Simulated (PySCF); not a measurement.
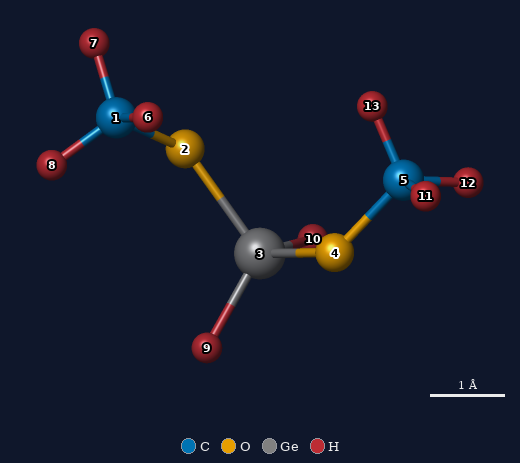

**Figure 1.** The input geometry (ball-and-stick view, seen at a tilt; atoms are numbered from 1 in the order of the input). Sticks mark near contacts. Bond lengths as drawn: C–H 1.09 Å, C–O 1.41 Å, Ge–H 1.50 Å and Ge–O 1.75 Å.

C$_{2}$H$_{8}$GeO$_{2}$: NMR shielding calculation

C$_{2}$H$_{8}$GeO$_{2}$, SMILES C[O][GeH2][O]C, computed with GIAO wB97X/pcSseg-1 NMR shielding, non-relativistic, gas phase (PySCF 2.14.0).

The geometry comes from this level: GFN2-xTB. Figures and captions count atoms from 1; the log counts them from 0 in places.

**Input file**
```
{"job": {"kind": "nmr", "xc": "wB97X", "basis": "pcSseg-1", "pop": false}, "charge": 0, "multiplicity": 1}
C     -1.973613     0.607072    -0.891337
O     -1.255132    -0.608488    -0.873466
Ge    -0.139997    -1.168024     0.359335
O      1.177219    -0.030062     0.576182
C      2.094741     0.416968    -0.399937
H     -1.327261     1.466558    -0.694950
H     -2.409485     0.708436    -1.886828
H     -2.776385     0.598370    -0.150498
H     -0.677707    -1.153037     1.756809
H      0.246506    -2.472067    -0.266777
H      2.641705     1.255776     0.034274
H      2.803354    -0.372140    -0.662181
H      1.591666     0.751124    -1.311315
```

The first line tells a small driver script what to run in PySCF; the rest is the geometry in Å.

Hardware: 1 CPU thread, shared host.

Command:
```bash
OMP_NUM_THREADS=1 python <driver script> task.json out
```

**Output**
```
coarse grid: 47912 points
cycle   1  E = -2308.0391615606  dE = -1.657e-01  |g| = 1.242e+00  |ddm| = 3.114e+00
cycle   2  E = -2307.9833450079  dE =  5.582e-02  |g| = 1.359e+00  |ddm| = 1.309e+00
cycle   3  E = -2308.2310605458  dE = -2.477e-01  |g| = 8.287e-02  |ddm| = 7.417e-01
cycle   4  E = -2308.2321995515  dE = -1.139e-03  |g| = 3.713e-02  |ddm| = 6.639e-02
cycle   5  E = -2308.2323681129  dE = -1.686e-04  |g| = 6.542e-03  |ddm| = 2.267e-02
cycle   6  E = -2308.2323754390  dE = -7.326e-06  |g| = 1.420e-03  |ddm| = 6.684e-03
final grid: 100848 points
cycle   7  E = -2308.2320084726  dE = -9.126e-07  |g| = 8.419e-04  |ddm| = 2.200e-03
cycle   8  E = -2308.2320085580  dE = -8.545e-08  |g| = 6.737e-04  |ddm| = 9.191e-04
cycle   9  E = -2308.2320086442  dE = -8.622e-08  |g| = 1.077e-04  |ddm| = 3.711e-04
cycle  10  E = -2308.2320086472  dE = -2.944e-09  |g| = 4.911e-05  |ddm| = 1.139e-04
cycle  11  E = -2308.2320086481  dE = -9.418e-10  |g| = 1.265e-05  |ddm| = 7.798e-05
```

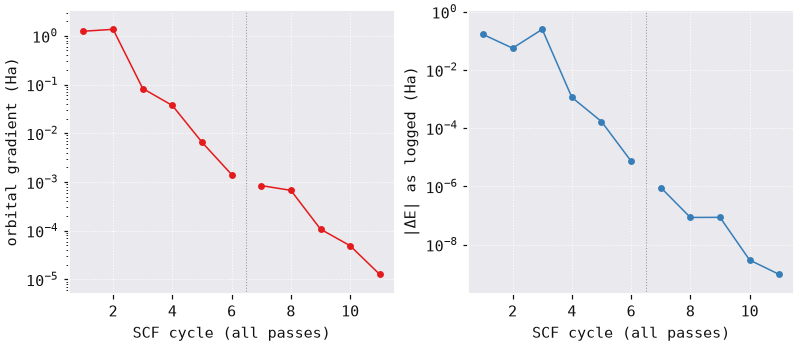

**Figure 2.** Convergence of the self-consistent field: orbital gradient and size of the energy change against the SCF cycle. The dotted line marks the change from a coarse to the final integration grid. The first 6 cycles use a coarse grid, the final grid takes over at cycle 7, and the field converges after 11 cycles in all.

```
converged SCF energy = -2308.2320086481

GIAO shielding tensors (ppm)
atom      isotropic    diamagn.    paramagn.     s11        s22        s33       span
  0 C      134.192     243.135    -108.943    104.820    110.474    187.282     82.462
  1 O      323.168     402.045     -78.877    265.353    332.128    372.023    106.670
  2 Ge    1335.001    2757.174   -1422.174   1299.114   1299.978   1405.909    106.795
  3 O      323.175     402.628     -79.452    265.431    331.934    372.161    106.729
  4 C      134.156     242.273    -108.116    104.777    110.436    187.256     82.480
  5 H       27.889      31.274      -3.385     22.859     26.455     34.355     11.496
  6 H       27.749      28.416      -0.667     23.434     25.282     34.531     11.096
  7 H       28.063      29.222      -1.159     23.740     25.542     34.908     11.168
  8 H       26.901      29.859      -2.957     19.975     22.033     38.696     18.721
  9 H       26.905      29.539      -2.634     19.980     22.034     38.700     18.720
 10 H       27.745      28.589      -0.843     23.428     25.279     34.529     11.102
 11 H       28.060      28.693      -0.633     23.739     25.540     34.901     11.162
 12 H       27.887      30.668      -2.782     22.860     26.447     34.353     11.493
```

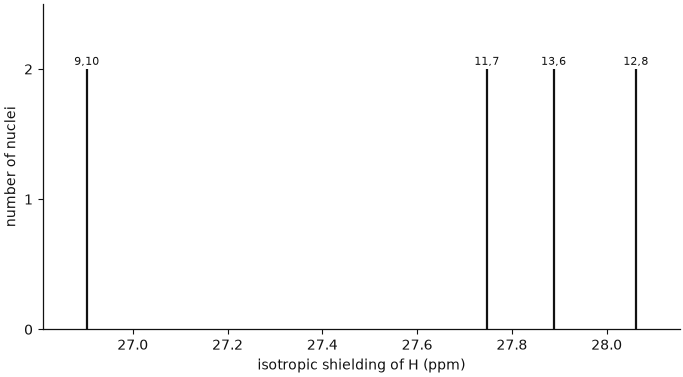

**Figure 3.** Isotropic shieldings of the hydrogen nuclei in this fixed geometry, labelled by atom number; shielding grows to the right, so chemical shift grows to the left. The least shielded is H9 (26.9 ppm), the most shielded H8 (28.1 ppm).

**Results in brief**

```json
{"quantity": "outcome", "value": "converged"}
{"quantity": "total energy", "value": "−2308.232009 hartree"}
{"quantity": "HOMO", "value": "−10.27 eV"}
{"quantity": "LUMO", "value": "3.17 eV"}
{"quantity": "dipole moment", "value": "0.54 D"}
{"quantity": "isotropic shielding, C", "value": "134.2 ppm"}
{"quantity": "isotropic shielding, O", "value": "323.2 ppm"}
{"quantity": "isotropic shielding, Ge", "value": "1335.0 ppm"}
{"quantity": "isotropic shielding, H", "value": "26.9 to 28.1 ppm"}
{"quantity": "wall time", "value": "22 s"}
{"quantity": "peak memory", "value": "0.84 GiB"}
```

**Remarks**

Settings chosen away from the usual ones: wB97X/pcSseg-1. Spin–orbit coupling is left out, which matters for the heavy atoms.

Hardware used: one thread of Intel Xeon Platinum 8488C. The machine was shared with other jobs.
